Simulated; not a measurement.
Geometry relaxation, with input and output: S2O (charge +1)

The run: geometry relaxation of S2O (Disulfur monoxide), charge +1, multiplicity 2. Method and program: HF/STO-3G, UHF.

The geometry was optimised with HF/STO-3G. Figures and captions count atoms from 1; the log counts them from 0 in places.

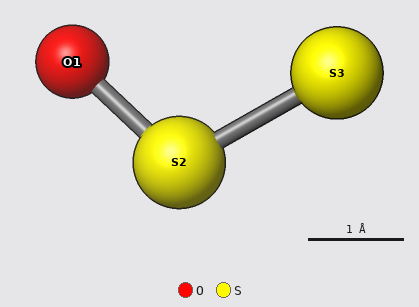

Figure 1. The structure as given in the input (ball-and-stick view, seen at an oblique angle; atoms are numbered from 1 in the order of the input). Bond lengths as drawn: O–S 1.57 Å and S–S 1.94 Å.

Input file
```yaml
crystal:
  periodic: [false, false, false]
  atoms:
    - symbol: O
      position_ang: [0.397160, 1.246536, 0.483505]
    - symbol: S
      position_ang: [0.613837, -0.275296, 0.163000]
    - symbol: S
      position_ang: [-1.010987, -0.971240, -0.646505]
basis:
  gaussian:
    orbitals: STO-3G
total_charge: 1
magnetization:
  spin_polarized: true
  initial_magnetization: 1
hamiltonian:
  xc: hf
relax: {}
```

Launch command:
```bash
dft run in.yaml --threads 1 --pin off --max-ram 3480MiB --events-out events.jsonl --progress --plain --runs-dir runs
```

Output
```
The last accepted step is kept in runs//last_step.txt (removed where the run ends without a failure and the disk answers)
Functional definition: HF
  name "HF"
  exchange = exact_x
  correlation = 0
292 factors; integrals over basis functions are off by at most 5.3e-6 eV
mean field evaluation 1: about -23387.7006 eV, gradient 3.0e1 eV
mean field evaluation 2: about -23387.7558 eV, gradient 3.0e1 eV
mean field evaluation 4: about -23396.5713 eV, gradient 4.5e0 eV
mean field evaluation 8: about -23397.4159 eV, gradient 1.1e0 eV
mean field evaluation 16: about -23399.4382 eV, gradient 3.4e-1 eV
mean field evaluation 32: about -23399.4423 eV, gradient 7.7e-5 eV
mean field evaluation 64: about -23398.4863 eV, gradient 8.6e-1 eV
mean field evaluation 96: about -23396.4566 eV, gradient 1.3e1 eV
mean field evaluation 128: about -23397.3181 eV, gradient 7.3e0 eV
mean field evaluation 160: about -23397.2813 eV, gradient 1.3e1 eV
mean field evaluation 192: about -23398.5739 eV, gradient 1.1e0 eV
mean field evaluation 224: about -23398.6539 eV, gradient 3.1e-1 eV
mean field evaluation 256: about -23398.6145 eV, gradient 1.4e0 eV
mean field evaluation 288: about -23398.3050 eV, gradient 5.2e-1 eV
mean field evaluation 320: about -23387.6977 eV, gradient 3.0e1 eV
mean field evaluation 352: about -23394.0364 eV, gradient 1.3e1 eV
mean field evaluation 384: about -23395.9736 eV, gradient 1.7e1 eV
mean field -23399.44231369 eV, -859.9136443164 hartree, gradient 5.2e-5 eV, S^2 1.685654; 12 other end points of the search recorded, 0 dependent functions left out
the calculation of the forces begins
reference -23399.44231369 eV, -859.9136443164 hartree; 20, 19 occupied and 3, 4 virtual orbitals, 292 factors
relax step   1: F+E_penalty+E_count = -23399.44231369 eV  Δ(F+E_penalty+E_count) = +0.000e0 eV  max|allowed force component| = 4.784e0 eV/Å  Δτ_max = 0.0000 Å  (785 SCF iters, accepted)
these checks for a lower state are left out or cut short: starts, cluster_reference, orbital_swaps, neighbouring_geometries, increment
292 factors; integrals over basis functions are off by at most 4.6e-6 eV
mean field -23400.04517219 eV, -859.9357989577 hartree, gradient 4.2e-5 eV, S^2 1.792336; 1 other end points of the search recorded, 0 dependent functions left out
the calculation of the forces begins
reference -23400.04517219 eV, -859.9357989577 hartree; 20, 19 occupied and 3, 4 virtual orbitals, 292 factors
relax step   2: F+E_penalty+E_count = -23400.04517219 eV  Δ(F+E_penalty+E_count) = -6.029e-1 eV  max|allowed force component| = 1.191e0 eV/Å  Δτ_max = 0.1091 Å  (91 SCF iters, accepted)
these checks for a lower state are left out or cut short: starts, cluster_reference, orbital_swaps, neighbouring_geometries, increment
292 factors; integrals over basis functions are off by at most 6.5e-6 eV
mean field evaluation 416: about -23399.2563 eV, gradient 2.5e0 eV
mean field -23400.07263872 eV, -859.9368083340 hartree, gradient 2.0e-5 eV, S^2 1.831204; 1 other end points of the search recorded, 0 dependent functions left out
the calculation of the forces begins
reference -23400.07263872 eV, -859.9368083340 hartree; 20, 19 occupied and 3, 4 virtual orbitals, 292 factors
relax step   3: F+E_penalty+E_count = -23400.07263872 eV  Δ(F+E_penalty+E_count) = -2.747e-2 eV  max|allowed force component| = 2.526e-1 eV/Å  Δτ_max = 0.0758 Å  (91 SCF iters, accepted)
these checks for a lower state are left out or cut short: starts, cluster_reference, orbital_swaps, neighbouring_geometries, increment
292 factors; integrals over basis functions are off by at most 4.5e-6 eV
mean field -23400.08959978 eV, -859.9374316415 hartree, gradient 2.0e-5 eV, S^2 1.828233; 1 other end points of the search recorded, 0 dependent functions left out
the calculation of the forces begins
reference -23400.08959978 eV, -859.9374316415 hartree; 20, 19 occupied and 3, 4 virtual orbitals, 292 factors
relax step   4: F+E_penalty+E_count = -23400.08959978 eV  Δ(F+E_penalty+E_count) = -1.696e-2 eV  max|allowed force component| = 1.239e-1 eV/Å  Δτ_max = 0.0549 Å  (93 SCF iters, accepted)
these checks for a lower state are left out or cut short: starts, cluster_reference, orbital_swaps, neighbouring_geometries, increment
292 factors; integrals over basis functions are off by at most 4.5e-6 eV
mean field evaluation 448: about -23399.4704 eV, gradient 7.6e-5 eV
mean field -23400.08997771 eV, -859.9374455302 hartree, gradient 2.6e-5 eV, S^2 1.830715; 1 other end points of the search recorded, 0 dependent functions left out
the calculation of the forces begins
reference -23400.08997771 eV, -859.9374455302 hartree; 20, 19 occupied and 3, 4 virtual orbitals, 292 factors
relax step   5: F+E_penalty+E_count = -23400.08997771 eV  Δ(F+E_penalty+E_count) = -3.779e-4 eV  max|allowed force component| = 3.508e-2 eV/Å  Δτ_max = 0.0044 Å  (80 SCF iters, accepted)
these checks for a lower state are left out or cut short: starts, cluster_reference, orbital_swaps, neighbouring_geometries, increment
292 factors; integrals over basis functions are off by at most 4.5e-6 eV
mean field -23400.09001937 eV, -859.9374470612 hartree, gradient 2.5e-5 eV, S^2 1.832337; 1 other end points of the search recorded, 0 dependent functions left out
the calculation of the forces begins
reference -23400.09001937 eV, -859.9374470612 hartree; 20, 19 occupied and 3, 4 virtual orbitals, 292 factors
relax step   6: F+E_penalty+E_count = -23400.09001937 eV  Δ(F+E_penalty+E_count) = -4.166e-5 eV  max|allowed force component| = 1.123e-3 eV/Å  Δτ_max = 0.0019 Å  (82 SCF iters, accepted)
292 factors; integrals over basis functions are off by at most 4.5e-6 eV
mean field evaluation 480: about -23396.6117 eV, gradient 4.5e0 eV
mean field evaluation 512: about -23399.4870 eV, gradient 3.6e-1 eV
mean field evaluation 544: about -23399.4779 eV, gradient 8.5e-1 eV
mean field evaluation 576: about -23399.1440 eV, gradient 7.2e-1 eV
mean field evaluation 608: about -23398.9913 eV, gradient 2.0e-1 eV
mean field evaluation 640: about -23399.2674 eV, gradient 2.7e-2 eV
mean field evaluation 672: about -23397.0297 eV, gradient 7.5e0 eV
mean field evaluation 704: about -23398.8597 eV, gradient 2.6e0 eV
mean field evaluation 736: about -23398.9916 eV, gradient 3.6e-1 eV
mean field evaluation 768: about -23398.0261 eV, gradient 7.4e-1 eV
mean field evaluation 800: about -23397.2112 eV, gradient 1.1e0 eV
mean field evaluation 832: about -23394.6022 eV, gradient 7.6e0 eV
mean field evaluation 864: about -23399.5110 eV, gradient 4.6e-2 eV
```

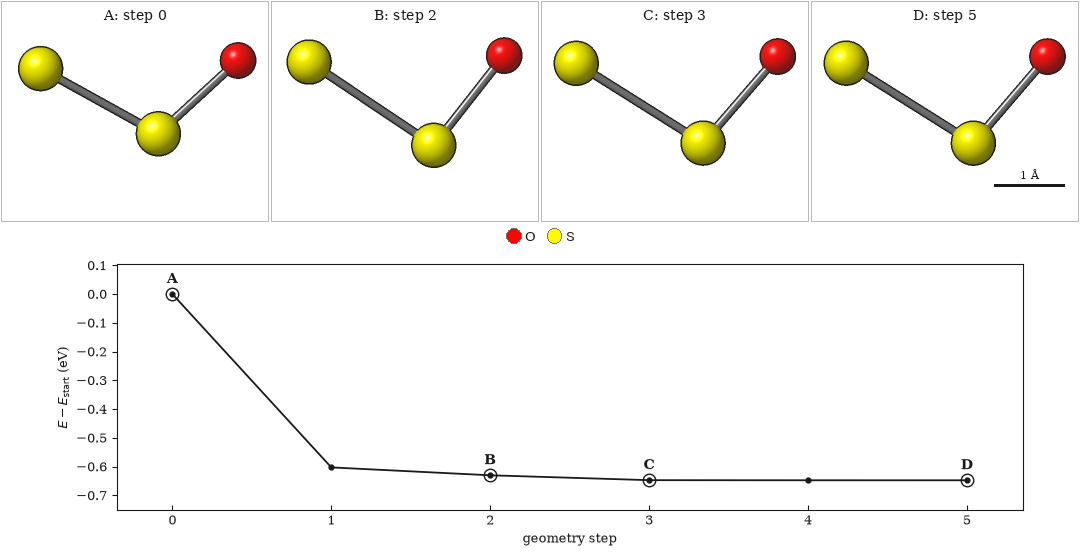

Figure 2. Frames of the relaxation (ball-and-stick view, seen on its broad side) above the curves, on which the letters mark them (the first geometry is step 0 here and step 1 in the log).

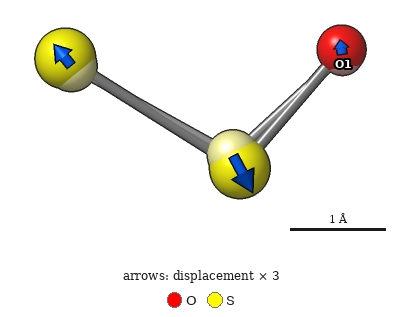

Figure 3. Start (faint) and end (solid) with the displacements as blue arrows, magnified 3 times (ball-and-stick view, seen on its broad side). The two geometries are laid on each other by the best rigid fit. The largest move after the best rigid fit is that of S2, 0.15 Å. Largest moves by element: S 0.15 Å, O 0.06 Å. Among the contacts that change: S2–S3 1.944 → 2.170 Å, O1–S2 1.570 → 1.653 Å. Among the angles that change: O1–S2–S3 108.5° → 98.5°. Over 5 geometry steps the energy falls by 0.648 eV. The largest force component goes from 4.8 to 0.0011 eV/Å. (Atoms are counted from 1 in the order of the input.)

```
mean field -23400.09001937 eV, -859.9374470612 hartree, gradient 2.4e-5 eV, S^2 1.832337; 18 other end points of the search recorded, 0 dependent functions left out
the calculation of the forces begins
reference -23400.09001937 eV, -859.9374470612 hartree; 20, 19 occupied and 3, 4 virtual orbitals, 292 factors
Total energy: -23400.09001937 eV, -859.9374470612 hartree
Atom 0 at     0.348410     1.275569     0.472462 Å, force     0.000182    -0.001077    -0.000216 eV/Å
Atom 1 at     0.756800    -0.304330     0.210273 Å, force     0.000177     0.001123     0.000366 eV/Å
Atom 2 at    -1.105200    -0.971239    -0.682735 Å, force    -0.000359    -0.000046    -0.000150 eV/Å
Dipole moment:    -0.357713    -0.404844    -0.244988 e Å
```

Trajectory as extended XYZ (Å, eV, eV/Å), 6 frames, from step=1 to step=6
```
3
Properties=species:S:1:pos:R:3:forces:R:3 step=1 energy=-23399.44231
O     0.3972    1.2465    0.4835   -1.0541   4.4518   0.7760
S     0.6138   -0.2753    0.1630    4.7838  -3.2479   0.9778
S    -1.0110   -0.9712   -0.6465   -3.7298  -1.2040  -1.7538
3
Properties=species:S:1:pos:R:3:forces:R:3 step=2 energy=-23400.04517
O     0.3667    1.2696    0.4779   -0.4161   1.1909   0.1560
S     0.7158   -0.2919    0.1978    1.1056  -1.0581   0.1444
S    -1.0826   -0.9778   -0.6758   -0.6895  -0.1328  -0.3004
3
Properties=species:S:1:pos:R:3:forces:R:3 step=3 energy=-23400.07264
O     0.3100    1.2488    0.4506    0.2115   0.2526   0.1484
S     0.7844   -0.3177    0.2173   -0.2051  -0.0104  -0.0816
S    -1.0944   -0.9311   -0.6679   -0.0064  -0.2422  -0.0667
3
Properties=species:S:1:pos:R:3:forces:R:3 step=4 energy=-23400.08960
O     0.3498    1.2786    0.4738    0.0118  -0.1239  -0.0284
S     0.7536   -0.3063    0.2085    0.0204   0.1186   0.0393
S    -1.1034   -0.9723   -0.6823   -0.0322   0.0053  -0.0110
3
Properties=species:S:1:pos:R:3:forces:R:3 step=5 energy=-23400.08998
O     0.3473    1.2754    0.4720    0.0112  -0.0270  -0.0028
S     0.7568   -0.3055    0.2099    0.0015   0.0351   0.0099
S    -1.1041   -0.9699   -0.6820   -0.0127  -0.0081  -0.0070
3
Properties=species:S:1:pos:R:3:forces:R:3 step=6 energy=-23400.09002
O     0.3484    1.2756    0.4725    0.0002  -0.0011  -0.0002
S     0.7568   -0.3043    0.2103    0.0002   0.0011   0.0004
S    -1.1052   -0.9712   -0.6827   -0.0004   0.0000  -0.0001
```

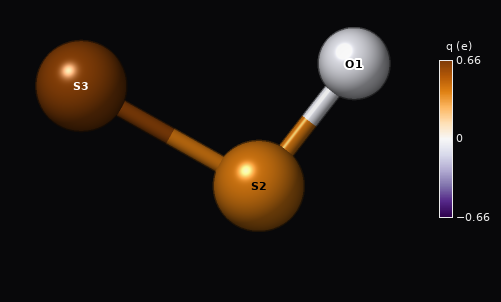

Figure 4. Mulliken charges, as the colour of each atom (ball-and-stick view, seen on its broad side; atoms are numbered from 1 in the order of the input). By element: O −0.06 and S +0.43 to +0.63 e.

Results in brief

| quantity | value |
| --- | --- |
| outcome | converged |
| total energy | −859.937447 hartree |
| basis functions | 23 |
| largest force | 0.001 eV/Å |
| ⟨S²⟩ | 1.832 |
| SCF solution under orbital rotations | stable |
| hardware | 1 thread of Arm Neoverse V2, 24 GiB of memory available, shared host |
| wall time | 4.5 s |
| peak memory | 0.081 GiB |

Remarks

⟨S²⟩ is 1.83 against 0.75 for a pure state: the solution is spin-contaminated.
